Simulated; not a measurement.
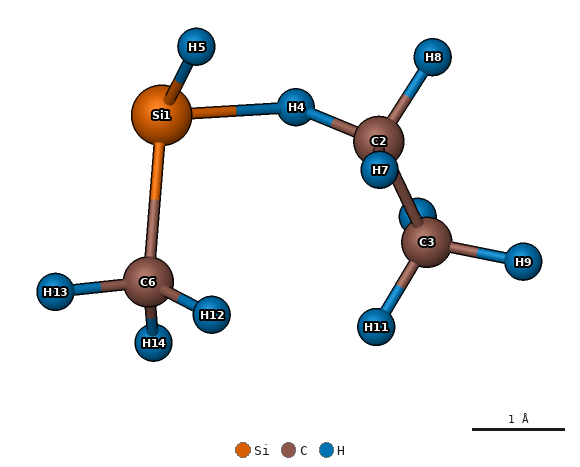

This is the input geometry for a relaxation of C3H10Si (started from a transition state, displaced along its imaginary mode). The picture is a ball-and-stick view, seen at a tilt.

Level of theory: RKS PBE0-D4/def2-TZVP.

The input:
```yaml
crystal:
  periodic: [false, false, false]
  atoms:
    - {symbol: Si, position_ang: [-0.301421, 1.756989, 0.247237]}
    - {symbol: C, position_ang: [1.079909, -0.199788, 0.368114]}
    - {symbol: C, position_ang: [1.025623, -1.170091, -0.792438]}
    - {symbol: H, position_ang: [0.984271, 0.816401, -0.179896]}
    - {symbol: H, position_ang: [-0.047235, 1.762829, 1.745268]}
    - {symbol: C, position_ang: [-1.825109, 0.616601, 0.033889]}
    - {symbol: H, position_ang: [0.471758, -0.561714, 1.210384]}
    - {symbol: H, position_ang: [2.092371, -0.046076, 0.759509]}
    - {symbol: H, position_ang: [1.484716, -2.131075, -0.539916]}
    - {symbol: H, position_ang: [1.552827, -0.760117, -1.654599]}
    - {symbol: H, position_ang: [-0.005260, -1.368183, -1.089694]}
    - {symbol: H, position_ang: [-1.916174, -0.249747, 0.696435]}
    - {symbol: H, position_ang: [-2.699687, 1.256569, 0.200753]}
    - {symbol: H, position_ang: [-1.896490, 0.277401, -1.005146]}
basis:
  gaussian: {orbitals: def2-TZVP}
hamiltonian: {xc: pbe0, dispersion: d4}
relax: {f_tol: 0.005, max_steps: 200}
```

Launched with:
```bash
dft run in.yaml --threads 4 --pin off --events-out ev --progress --plain --max-ram 9574MiB
```

What does the optimiser find from here?

Answer. The energy falls by 8.89 kcal/mol in 13 accepted moves (14 points after the start). Largest force component: 1.2 eV/Å at the start, 0.0023 eV/Å at the end. The line search rejected the trial step at point 13 of the run, counted from 0. The atom that moves furthest after the best rigid fit is H5 (0.39 Å). Largest moves by element: H 0.39 Å, Si 0.35 Å, C 0.24 Å. Near-neighbour distances that change, for instance: Si1–C2 2.398 → 2.924 Å, Si1–H4 1.649 → 2.083 Å, C2–H4 1.158 → 1.118 Å, Si1–C6 1.915 → 1.901 Å. Bond angles that change, for instance: H4–C2–H7 127.2° → 109.5°, C3–C2–H4 101.3° → 109.9°, H5–Si1–C6 104.2° → 95.8°.

Final geometry:

```xyz
14

Si   -0.5574    1.9990    0.2697
C     1.3074   -0.2524    0.3133
C     1.0977   -1.2543   -0.8018
H     1.0996    0.7807   -0.0593
H    -0.4315    1.7908    1.7775
C    -1.9250    0.7045    0.0116
H     0.6838   -0.4567    1.1832
H     2.3462   -0.2038    0.6470
H     1.3629   -2.2613   -0.4713
H     1.7126   -1.0172   -1.6722
H     0.0552   -1.2781   -1.1255
H    -1.8175   -0.2187    0.5848
H    -2.8366    1.1979    0.3831
H    -2.0973    0.4696   -1.0403
```

The end point in the same view:

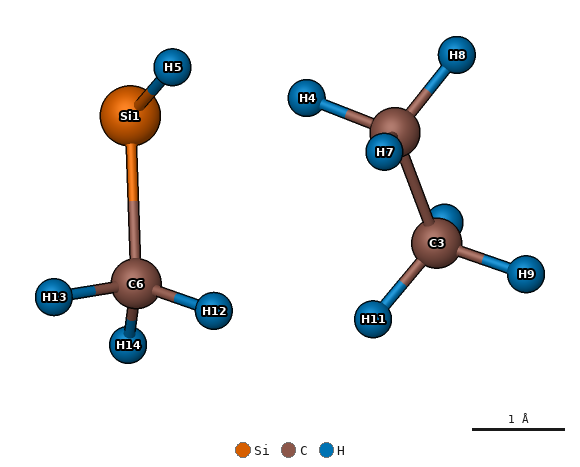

Cost: the PBE0-D4/def2-TZVP run behind this (14 atoms in its input) took 34 s of wall time on 4 threads of Arm Neoverse V2. The host was shared, and the program was a development build.
